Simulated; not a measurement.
# Layer-resolved density of states of N/Ni(111)

The density of states of N/Ni(111), projected onto the atoms of each layer (PBE, 6 × 6 k-points in the plane). Symbols along the top name the layers, the dashed line is the Fermi level. The brightest or darkest 1 % of values share one colour.

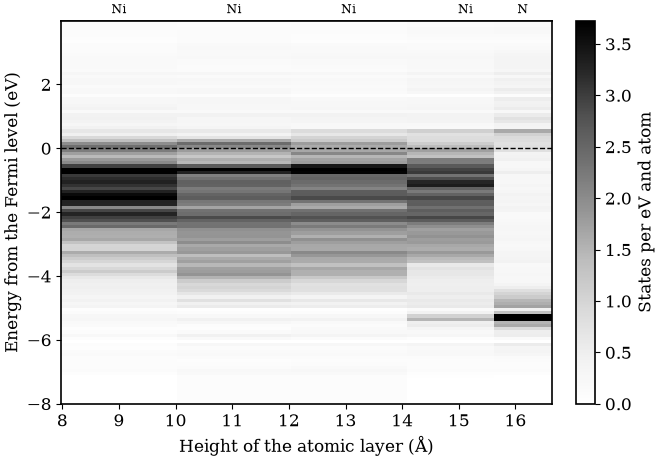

The filled N states in this window gather around −5.2 eV: 60 % of them lie within 0.75 eV of it. Within 1 eV of the Fermi level the Ni layer at 9.0 Å has the most states, 1.77 per eV and atom, and the N layer at 16.1 Å (one atom a cell, where full layers have four) the fewest, 0.60. There is one N atom to 21.5 Å² of surface. N sits on the upper face alone, in fcc hollows; whether it would rather sit elsewhere isn't told here. The lower face is bare.

Values given without a source come from calculations.

Measured cost: 7.9 min on 4 threads of Intel Xeon Platinum 8259CL at 2.50GHz (Skylake/Cascade Lake), shared host (relaxation of atoms and DOS, PBE, spin-polarised, Ni16N, 17 atoms, k-mesh 6×6×1, cutoff 420 eV).
